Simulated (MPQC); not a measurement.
# SnS (SMILES [S][Sn]) at 3 levels

Wanted: a comparison of 3 runs (HF/3-21G, BP86/3-21G, PBE/3-21G) of SnS. 

Program for the calculation: MPQC 2.3.1.

6 further runs of the same task are left out: 1 that didn't finish, 5 set aside as unsound or not needed.

**1. Starting point**

SnS has 2 atoms, charge 0, and is taken as a singlet. As SMILES, `[S][Sn]`. The bond length is the measured one.

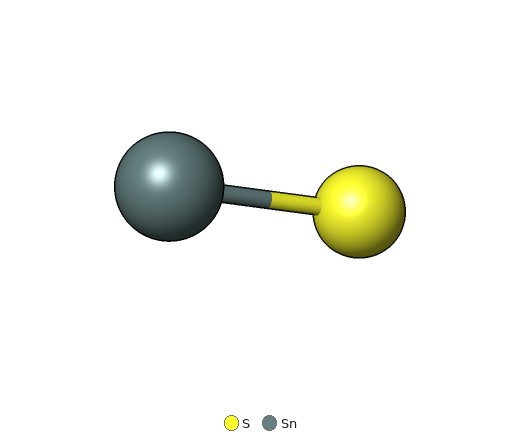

The structure, seen from a chosen angle (sulfur yellow, tin teal).

**2. Energy and gradient at HF/3-21G (run 1)**

mol.in

```
% SSn
molecule<Molecule>: (
   symmetry = c1
   unit = bohr
   { atoms geometry } = {
      S  [ 0.00000000     0.00000000     0.00000000 ]
      Sn [ 0.00000000     0.00000000     4.17445414 ]
   }
)
basis<GaussianBasisSet>: (
   name = "3-21G"
   molecule = $:molecule
   basisdir = "."
   puream = yes
)
mpqc: (
   checkpoint = no
   savestate = no
   restart = no
   do_energy = yes
   do_gradient = yes
   optimize = no
   mole<CLHF>: (
      molecule = $:molecule
      basis = $:basis
      total_charge = 0
      memory = 1000000000
      print_evals = yes
      maxiter = 120
      value_accuracy = 1e-08
   )
)
```

The basis set 3-21G is read from a file made from the Basis Set Exchange's data (not shown).

Launch:

```sh
$ mpqc -o mol.out mol.in
```

Output:

```text
MPQC: Massively Parallel Quantum Chemistry
[...]
  CLSCF::init: total charge = 0
[...]
  nbasis = 44
[...]
  iter     1 energy = -6386.7736321964 delta = 4.22805e-01
[...]
  LUMO is    34   A =  -0.001815
  total scf energy = -6391.8870756075
[...]
Value of the MolecularEnergy: -6391.8870756075
  Gradient of the MolecularEnergy:
      1   -0.0000000000
      2    0.0000000000
      3    0.0323481382
      4    0.0000000000
      5   -0.0000000000
      6   -0.0323481383
  Function Parameters:
    value_accuracy    = 8.416247e-09 (1.000000e-08) (computed)
    gradient_accuracy = 8.416247e-07 (1.000000e-06) (computed)
    hessian_accuracy  = 0.000000e+00 (1.000000e-04)
[...]
      symmetry = c1
[...]
```

Wall time 1.6 s (1 thread of Intel Xeon Platinum 8488C (Sapphire Rapids), shared host).

**3. Energy and forces at BP86/3-21G (run 2)**

mol.in

```
% emacs should use -*- KeyVal -*- mode
molecule<Molecule>: (
   symmetry = c1
   unit = angstrom
   { atoms geometry } = {
      S  [ 0.000000     0.000000     0.000000 ]
      Sn [ 0.000000     0.000000     2.209026 ]
   }
)
basis<GaussianBasisSet>: (
   name = "3-21G"
   molecule = $:molecule
   basisdir = "."
   puream = yes
)
mpqc: (
   checkpoint = no
   savestate = no
   restart = no
   do_energy = yes
   do_gradient = yes
   optimize = no
   mole<CLKS>: (
      molecule = $:molecule
      basis = $:basis
      total_charge = 0
      memory = 1000000000
      print_evals = yes
      maxiter = 120
      value_accuracy = 1e-08
      functional<StdDenFunctional>: ( name = "BP86" )
      integrator<RadialAngularIntegrator>: ( grid = xfine )
   )
)
```

The basis set 3-21G is read from a file made from the Basis Set Exchange's data (not shown).

Launch:

```sh
$ mpqc mol.in > mol.out
```

Output:

```text
MPQC: Massively Parallel Quantum Chemistry
[...]
  CLSCF::init: total charge = 0
[...]
  nbasis = 44
[...]
  WARNING: BeckeIntegrationWeight usually uses the atomic maximum
           probability radius, however this is not available for
[...]
  Integrated electron density error = -0.000686231735
  iter     1 energy = -6391.1124549990 delta = 4.22805e-01
[...]
  Integrated electron density error = -0.000000599624
  iter    12 energy = -6395.6272055987 delta = 3.10170e-06
  Integrated electron density error = -0.000000599551
  iter    13 energy = -6395.6272055895 delta = 3.55091e-07
  Integrated electron density error = -0.000000599550
  iter    14 energy = -6395.6272055895 delta = 3.79344e-08
[...]
  LUMO is    34   A =  -0.121610
  total scf energy = -6395.6272055895
[...]
  Integrated electron density error = -0.000000603768
  Total Gradient:
[...]
Value of the MolecularEnergy: -6395.6272055895
  Gradient of the MolecularEnergy:
      1   -0.0000000000
      2   -0.0000000000
      3    0.0488741721
      4    0.0000000000
      5    0.0000000000
      6   -0.0488741721
  Closed Shell Kohn-Sham (CLKS) Parameters:
    Function Parameters:
      value_accuracy    = 3.282937e-09 (1.000000e-08) (computed)
      gradient_accuracy = 3.282937e-07 (1.000000e-06) (computed)
      hessian_accuracy  = 0.000000e+00 (1.000000e-04)
[...]
        symmetry = c1
[...]
```

It took 10 s on 1 thread of Intel Xeon Platinum 8488C (Sapphire Rapids), shared host.

**4. Energy and gradient at PBE/3-21G (run 3)**

input.in

```
% emacs should use -*- KeyVal -*- mode
molecule<Molecule>: (
   symmetry = c1
   unit = angstrom
   { atoms geometry } = {
      S  [ 0.000000     0.000000     0.000000 ]
      Sn [ 0.000000     0.000000     2.209026 ]
   }
)
basis<GaussianBasisSet>: (
   name = "3-21G"
   molecule = $:molecule
   basisdir = "."
   puream = yes
)
mpqc: (
   checkpoint = no
   savestate = no
   restart = no
   do_energy = yes
   do_gradient = yes
   optimize = no
   mole<CLKS>: (
      molecule = $:molecule
      basis = $:basis
      total_charge = 0
      memory = 1000000000
      print_evals = yes
      maxiter = 120
      value_accuracy = 1e-08
      functional<StdDenFunctional>: ( name = "PBE" )
      integrator<RadialAngularIntegrator>: ( grid = xfine )
   )
)
```

The basis set 3-21G is read from a file made from the Basis Set Exchange's data (not shown).

Launch:

```sh
$ mpqc input.in > input.out
```

Output:

```text
MPQC: Massively Parallel Quantum Chemistry
[...]
  CLSCF::init: total charge = 0
[...]
  nbasis = 44
[...]
  WARNING: BeckeIntegrationWeight usually uses the atomic maximum
           probability radius, however this is not available for
[...]
  Integrated electron density error = -0.000686231735
  iter     1 energy = -6389.8373442652 delta = 4.22805e-01
[...]
  Integrated electron density error = -0.000000599636
  iter    13 energy = -6394.3516544316 delta = 1.57738e-06
  Integrated electron density error = -0.000000599634
  iter    14 energy = -6394.3516544318 delta = 4.89730e-07
  Integrated electron density error = -0.000000599625
  iter    15 energy = -6394.3516544317 delta = 3.73382e-08
[...]
  LUMO is    34   A =  -0.116390
  total scf energy = -6394.3516544317
[...]
  Integrated electron density error = -0.000000603880
  Total Gradient:
[...]
Value of the MolecularEnergy: -6394.3516544317
  Gradient of the MolecularEnergy:
      1    0.0000000068
      2    0.0000000068
      3    0.0484720614
      4   -0.0000000068
      5   -0.0000000068
      6   -0.0484720614
  Closed Shell Kohn-Sham (CLKS) Parameters:
    Function Parameters:
      value_accuracy    = 5.744957e-09 (1.000000e-08) (computed)
      gradient_accuracy = 5.744957e-07 (1.000000e-06) (computed)
      hessian_accuracy  = 0.000000e+00 (1.000000e-04)
[...]
        symmetry = c1
[...]
```

Wall time 11 s (1 thread of Intel Xeon Platinum 8488C (Sapphire Rapids), shared host).

**5. Overview of the runs**

| run | level | integration grid | energy (Eh) | HOMO energy (eV) | LUMO energy (eV) | HOMO–LUMO gap (eV) | wall time |
| --- | --- | --- | --- | --- | --- | --- | --- |
| 1 | HF/3-21G | – | -6391.887076 | -9.48 | -0.05 | 9.43 | 1.6 s |
| 2 | BP86/3-21G | xfine | -6395.627206 | -6.47 | -3.31 | 3.16 | 10 s |
| 3 | PBE/3-21G | xfine | -6394.351654 | -6.34 | -3.17 | 3.17 | 11 s |

**6. Summary of results**

| quantity | value |
| --- | --- |
| run 3: total energy | -6394.35165 Eh |
| run 3: HOMO energy | -6.34 eV |
| run 3: LUMO energy | -3.17 eV |
| run 3: HOMO–LUMO gap | 3.17 eV |
| run 3: largest force on an atom | 2.493 eV/Å |

What this shows: The HOMO–LUMO gap runs from 3.16 eV (BP86/3-21G) to 9.43 eV (HF/3-21G). Exact exchange widens orbital gaps. Totals of different functionals can't be ranked against each other. In runs 1, 2, 3 relativity is left out where basis or elements ask for it. All runs together took 23 s, the longest 11 s.
